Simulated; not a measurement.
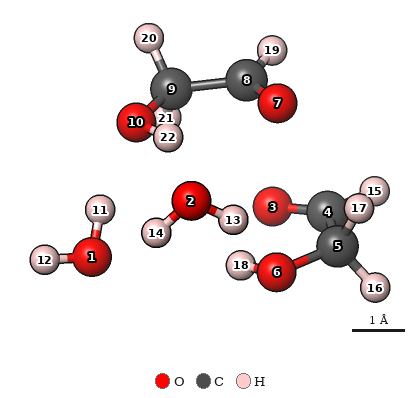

Fig. 1: The starting structure (ball-and-stick view, seen at a tilt; atoms are numbered from 1 in the order of the input). Bond lengths as drawn: C–C 1.50 Å, C–H 1.10 to 1.11 Å, C–O 1.20 to 1.40 Å and H–O 0.96 to 0.99 Å.

# Run report: C₄H₁₂O₆, geometry relaxation (part 1 of 2)

C₄H₁₂O₆, SMILES O.O.O=CCO.O=CCO, computed with RKS PBE-D4/def2-SVP.

The geometry comes from this level: GFN2-xTB. Figures and captions count atoms from 1; the log counts them from 0 in places.

Input file
```yaml
crystal:
  periodic: [false, false, false]
  atoms:
    - { symbol: O, position_ang: [0.30722, -3.0384, 0.42642] }
    - { symbol: O, position_ang: [0.47361, -0.8116, 2.19364] }
    - { symbol: O, position_ang: [0.41648, 0.59009, -2.05232] }
    - { symbol: C, position_ang: [1.05616, 1.5202, -1.63788] }
    - { symbol: C, position_ang: [1.99376, 1.41282, -0.47579] }
    - { symbol: O, position_ang: [2.05506, 0.11614, 0.04017] }
    - { symbol: O, position_ang: [-0.87916, 1.52172, 0.63696] }
    - { symbol: C, position_ang: [-1.71217, 1.16256, -0.14931] }
    - { symbol: C, position_ang: [-2.21227, -0.24147, -0.29121] }
    - { symbol: O, position_ang: [-1.71357, -1.14285, 0.64734] }
    - { symbol: H, position_ang: [-0.49898, -2.50267, 0.335] }
    - { symbol: H, position_ang: [0.023, -3.89967, 0.73493] }
    - { symbol: H, position_ang: [1.07653, -0.22267, 1.72213] }
    - { symbol: H, position_ang: [0.69722, -1.69792, 1.87619] }
    - { symbol: H, position_ang: [0.98939, 2.52669, -2.08362] }
    - { symbol: H, position_ang: [2.99312, 1.74388, -0.79383] }
    - { symbol: H, position_ang: [1.64095, 2.104, 0.30307] }
    - { symbol: H, position_ang: [1.51746, -0.45945, -0.53121] }
    - { symbol: H, position_ang: [-2.17918, 1.86339, -0.86704] }
    - { symbol: H, position_ang: [-3.31088, -0.22535, -0.2387] }
    - { symbol: H, position_ang: [-1.93838, -0.56709, -1.30835] }
    - { symbol: H, position_ang: [-1.06016, -0.70088, 1.25145] }
basis:
  gaussian: { orbitals: def2-SVP }
hamiltonian:
  xc: pbe
  dispersion: d4
relax:
  f_tol: 0.03
  max_steps: 200
```

Hardware: 8 threads of Intel Xeon @ 2.50GHz (Skylake/Cascade Lake), 189 GiB of memory available, shared host.

Run as:
```bash
dft run input.yaml --threads 8 --pin off --max-ram 22528MiB --backend cpu --events-out ev --progress --plain --runs-dir out
```

Log
```
The last accepted step is kept in [file] (removed where the run ends without a failure and the disk answers)
Engine: dft, x86_64-unknown-linux-gnu
Functional definition: PBE
  parameter kappa = 0.804
  parameter beta = 0.06672455060314922
  exchange = pbe_x(kappa = kappa, mu = beta*pi^2/3)
  correlation = pbe_c(beta = beta)
2186 factors; their error is unknown
mean field evaluation 1: about -16574.6266 eV, gradient 1.0e2 eV
mean field evaluation 2: about -16535.6142 eV, gradient 1.8e2 eV
mean field evaluation 4: about -16593.9235 eV, gradient 1.3e1 eV
mean field evaluation 8: about -16594.2106 eV, gradient 4.6e-1 eV
mean field evaluation 16: about -16594.1218 eV, gradient 2.9e-3 eV
mean field -16594.12177164 eV, -609.8227272080 hartree, gradient 2.8e-5 eV, S^2 0.000000; 0 other end points of the search recorded, 0 dependent functions left out
the calculation of the forces begins
reference -16594.12181231 eV, -609.8227287028 hartree; 42, 42 occupied and 158, 158 virtual orbitals, 2186 factors
relax step   1: F+E_penalty+E_count = -16594.57621628 eV  Δ(F+E_penalty+E_count) = +0.000e0 eV  max|allowed force component| = 1.245e0 eV/Å  Δτ_max = 0.0000 Å  (32 SCF iters, accepted)
these checks for a lower state are left out or cut short: starts, cluster_reference, orbital_swaps, neighbouring_geometries, increment
2186 factors; their error is unknown
mean field -16594.30680286 eV, -609.8295269800 hartree, gradient 1.3e-5 eV, S^2 0.000000; 0 other end points of the search recorded, 0 dependent functions left out
[... from here on the field's lines of each further geometry are left out, up to the last ...]
relax step   2: F+E_penalty+E_count = -16594.75387929 eV  Δ(F+E_penalty+E_count) = -1.777e-1 eV  max|allowed force component| = 4.618e-1 eV/Å  Δτ_max = 0.1948 Å  (32 SCF iters, accepted)
relax step   3: F+E_penalty+E_count = -16594.79869691 eV  Δ(F+E_penalty+E_count) = -4.482e-2 eV  max|allowed force component| = 5.322e-1 eV/Å  Δτ_max = 0.1928 Å  (32 SCF iters, accepted)
relax step   4: F+E_penalty+E_count = -16594.82416824 eV  Δ(F+E_penalty+E_count) = -2.547e-2 eV  max|allowed force component| = 6.448e-1 eV/Å  Δτ_max = 0.1979 Å  (32 SCF iters, accepted)
relax step   5: F+E_penalty+E_count = -16594.85604397 eV  Δ(F+E_penalty+E_count) = -3.188e-2 eV  max|allowed force component| = 7.045e-1 eV/Å  Δτ_max = 0.1954 Å  (33 SCF iters, accepted)
relax step   6: F+E_penalty+E_count = -16594.89398589 eV  Δ(F+E_penalty+E_count) = -3.794e-2 eV  max|allowed force component| = 4.004e-1 eV/Å  Δτ_max = 0.2000 Å  (32 SCF iters, accepted)
relax step   7: F+E_penalty+E_count = -16594.92661832 eV  Δ(F+E_penalty+E_count) = -3.263e-2 eV  max|allowed force component| = 3.830e-1 eV/Å  Δτ_max = 0.1945 Å  (32 SCF iters, accepted)
relax step   8: F+E_penalty+E_count = -16594.95036285 eV  Δ(F+E_penalty+E_count) = -2.374e-2 eV  max|allowed force component| = 6.864e-1 eV/Å  Δτ_max = 0.1909 Å  (31 SCF iters, accepted)
relax step   9: F+E_penalty+E_count = -16594.97214194 eV  Δ(F+E_penalty+E_count) = -2.178e-2 eV  max|allowed force component| = 7.503e-1 eV/Å  Δτ_max = 0.1934 Å  (32 SCF iters, accepted)
relax step  10: F+E_penalty+E_count = -16594.98585572 eV  Δ(F+E_penalty+E_count) = -1.371e-2 eV  max|allowed force component| = 5.936e-1 eV/Å  Δτ_max = 0.1918 Å  (32 SCF iters, accepted)
relax step  11: F+E_penalty+E_count = -16595.01349786 eV  Δ(F+E_penalty+E_count) = -2.764e-2 eV  max|allowed force component| = 3.290e-1 eV/Å  Δτ_max = 0.2000 Å  (31 SCF iters, accepted)
relax step  12: F+E_penalty+E_count = -16595.02269605 eV  Δ(F+E_penalty+E_count) = -9.198e-3 eV  max|allowed force component| = 1.966e-1 eV/Å  Δτ_max = 0.1999 Å  (33 SCF iters, accepted)
relax step  13: F+E_penalty+E_count = -16595.03484927 eV  Δ(F+E_penalty+E_count) = -1.215e-2 eV  max|allowed force component| = 3.018e-1 eV/Å  Δτ_max = 0.1067 Å  (33 SCF iters, accepted)
relax step  14: F+E_penalty+E_count = -16595.04869054 eV  Δ(F+E_penalty+E_count) = -1.384e-2 eV  max|allowed force component| = 3.431e-1 eV/Å  Δτ_max = 0.1959 Å  (32 SCF iters, accepted)
relax step  15: F+E_penalty+E_count = -16595.05435170 eV  Δ(F+E_penalty+E_count) = -5.661e-3 eV  max|allowed force component| = 1.031e0 eV/Å  Δτ_max = 0.1932 Å  (33 SCF iters, accepted)
relax step  16: F+E_penalty+E_count = -16595.09187313 eV  Δ(F+E_penalty+E_count) = -3.752e-2 eV  max|allowed force component| = 2.084e-1 eV/Å  Δτ_max = 0.1999 Å  (33 SCF iters, accepted)
relax step  17: F+E_penalty+E_count = -16595.11861241 eV  Δ(F+E_penalty+E_count) = -2.674e-2 eV  max|allowed force component| = 1.755e-1 eV/Å  Δτ_max = 0.2000 Å  (33 SCF iters, accepted)
relax step  18: F+E_penalty+E_count = -16595.12849433 eV  Δ(F+E_penalty+E_count) = -9.882e-3 eV  max|allowed force component| = 8.226e-1 eV/Å  Δτ_max = 0.1925 Å  (32 SCF iters, accepted)
relax step  19: F+E_penalty+E_count = -16595.13908867 eV  Δ(F+E_penalty+E_count) = -1.059e-2 eV  max|allowed force component| = 7.842e-1 eV/Å  Δτ_max = 0.1837 Å  (32 SCF iters, accepted)
relax step  20: F+E_penalty+E_count = -16595.17781990 eV  Δ(F+E_penalty+E_count) = -3.873e-2 eV  max|allowed force component| = 1.273e-1 eV/Å  Δτ_max = 0.2000 Å  (33 SCF iters, accepted)
relax step  21: F+E_penalty+E_count = -16595.17983556 eV  Δ(F+E_penalty+E_count) = -2.016e-3 eV  max|allowed force component| = 2.813e-1 eV/Å  Δτ_max = 0.2000 Å  (33 SCF iters, accepted)
relax step  22: F+E_penalty+E_count = -16595.19504276 eV  Δ(F+E_penalty+E_count) = -1.521e-2 eV  max|allowed force component| = 1.693e-1 eV/Å  Δτ_max = 0.0868 Å  (32 SCF iters, accepted)
relax step  23: F+E_penalty+E_count = -16595.19954082 eV  Δ(F+E_penalty+E_count) = -4.498e-3 eV  max|allowed force component| = 1.876e-1 eV/Å  Δτ_max = 0.0928 Å  (33 SCF iters, accepted)
relax step  24: F+E_penalty+E_count = -16595.20524106 eV  Δ(F+E_penalty+E_count) = -5.700e-3 eV  max|allowed force component| = 3.804e-1 eV/Å  Δτ_max = 0.1592 Å  (32 SCF iters, accepted)
relax step  25: F+E_penalty+E_count = -16595.20918186 eV  Δ(F+E_penalty+E_count) = -3.941e-3 eV  max|allowed force component| = 2.779e-1 eV/Å  Δτ_max = 0.0471 Å  (34 SCF iters, accepted)
relax step  26: F+E_penalty+E_count = -16595.21002143 eV  Δ(F+E_penalty+E_count) = -8.396e-4 eV  max|allowed force component| = 1.599e-1 eV/Å  Δτ_max = 0.0775 Å  (33 SCF iters, accepted)
relax step  27: F+E_penalty+E_count = -16595.20795606 eV  Δ(F+E_penalty+E_count) = +2.065e-3 eV  max|allowed force component| = 2.327e-1 eV/Å  Δτ_max = 0.2000 Å  (32 SCF iters, rejected (line search))
relax step  28: F+E_penalty+E_count = -16595.21542592 eV  Δ(F+E_penalty+E_count) = -5.404e-3 eV  max|allowed force component| = 1.760e-1 eV/Å  Δτ_max = 0.0969 Å  (31 SCF iters, accepted)
relax step  29: F+E_penalty+E_count = -16595.21597493 eV  Δ(F+E_penalty+E_count) = -5.490e-4 eV  max|allowed force component| = 8.499e-2 eV/Å  Δτ_max = 0.0072 Å  (35 SCF iters, accepted)
relax step  30: F+E_penalty+E_count = -16595.21619915 eV  Δ(F+E_penalty+E_count) = -2.242e-4 eV  max|allowed force component| = 4.542e-2 eV/Å  Δτ_max = 0.0649 Å  (34 SCF iters, accepted)
relax step  31: F+E_penalty+E_count = -16595.21698744 eV  Δ(F+E_penalty+E_count) = -7.883e-4 eV  max|allowed force component| = 4.370e-2 eV/Å  Δτ_max = 0.0398 Å  (33 SCF iters, accepted)
relax step  32: F+E_penalty+E_count = -16595.21688441 eV  Δ(F+E_penalty+E_count) = +1.030e-4 eV  max|allowed force component| = 1.003e-1 eV/Å  Δτ_max = 0.0482 Å  (33 SCF iters, rejected (line search))
relax step  33: F+E_penalty+E_count = -16595.21739257 eV  Δ(F+E_penalty+E_count) = -4.051e-4 eV  max|allowed force component| = 2.928e-2 eV/Å  Δτ_max = 0.0235 Å  (34 SCF iters, accepted)
relax step  34: F+E_penalty+E_count = -16595.21741374 eV  Δ(F+E_penalty+E_count) = -2.117e-5 eV  max|allowed force component| = 1.239e-1 eV/Å  Δτ_max = 0.0563 Å  (33 SCF iters, accepted)
relax step  35: F+E_penalty+E_count = -16595.21750520 eV  Δ(F+E_penalty+E_count) = -9.146e-5 eV  max|allowed force component| = 9.516e-2 eV/Å  Δτ_max = 0.0107 Å  (35 SCF iters, accepted)
relax step  36: F+E_penalty+E_count = -16595.21734532 eV  Δ(F+E_penalty+E_count) = +1.599e-4 eV  max|allowed force component| = 6.764e-2 eV/Å  Δτ_max = 0.0179 Å  (35 SCF iters, rejected (line search))
the calculation of the forces begins
reference -16594.75107829 eV, -609.8458538010 hartree; 42, 42 occupied and 158, 158 virtual orbitals, 2186 factors
relax step  37: F+E_penalty+E_count = -16595.21779314 eV  Δ(F+E_penalty+E_count) = -2.879e-4 eV  max|allowed force component| = 1.511e-2 eV/Å  Δτ_max = 0.0089 Å  (35 SCF iters, accepted)
2186 factors; their error is unknown
mean field evaluation 288: about -16594.7510 eV, gradient 8.5e-2 eV
```

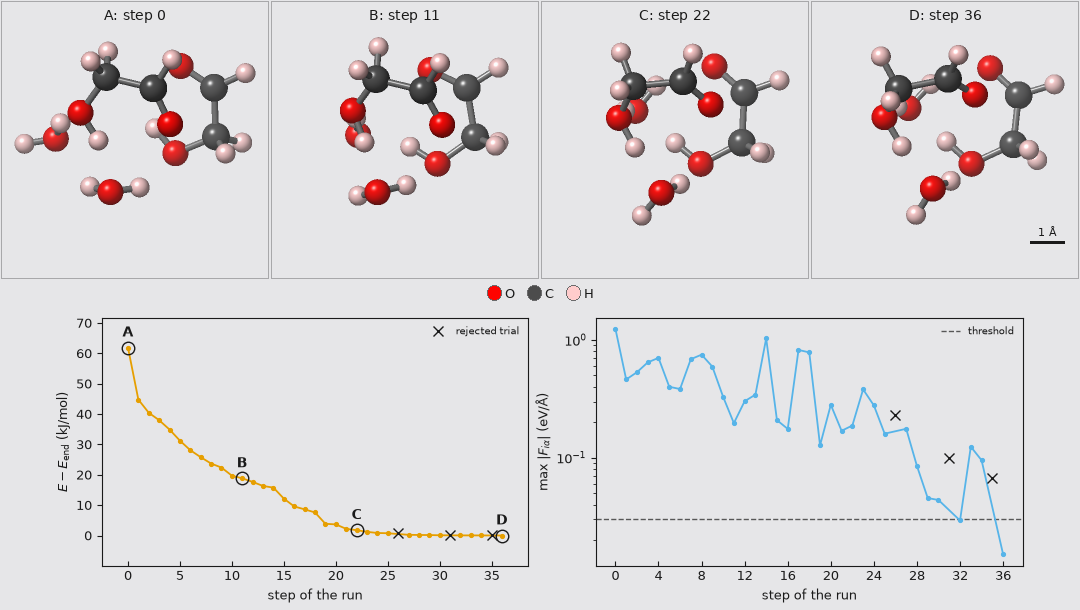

Fig. 2: Frames of the relaxation (ball-and-stick view, seen at a tilt) above the curves, on which the letters mark them (the first geometry is step 0 here and step 1 in the log).

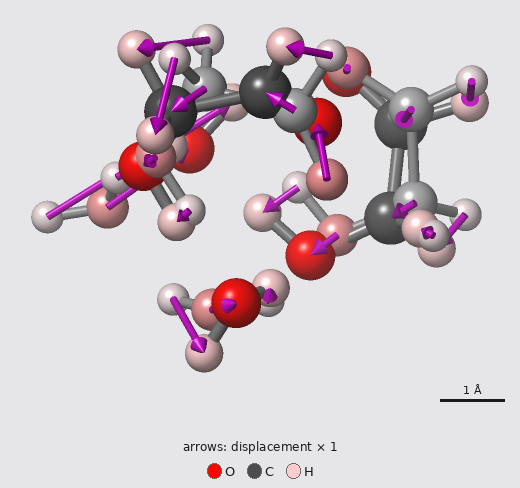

Fig. 3: Start (faint) and end (solid) with the displacements as pink arrows, at true length (ball-and-stick view, seen at a tilt). The two geometries are laid on each other by the best rigid fit. H12 moves most after the best rigid fit: 3.42 Å. Largest moves by element: H 3.42 Å, O 1.60 Å, C 0.81 Å. Among the contacts that change: O6–H18 0.973 → 1.040 Å, O2–H13 0.966 → 1.012 Å, O10–H22 0.994 → 1.024 Å, O1–H12 0.958 → 0.987 Å. Among the angles that change: C4–C5–O6 112.4° → 120.0°, C5–O6–H18 107.9° → 113.5°, O3–C4–C5 123.0° → 128.2°. After 36 geometry steps the energy has fallen by 61.9 kJ/mol. Largest force component: 1.2 eV/Å at the start, 0.015 eV/Å at the end. The line search rejected the trial steps at points 26, 31, 35 (counted from 0) and went back. (Atoms are counted from 1 in the order of the input.)

Timing: the run behind this (22 atoms in its input) took 2.3 min on 8 threads of Intel Xeon at 2.5 GHz (Skylake/Cascade Lake). The machine was shared, so the time is rough. The program was a development build.
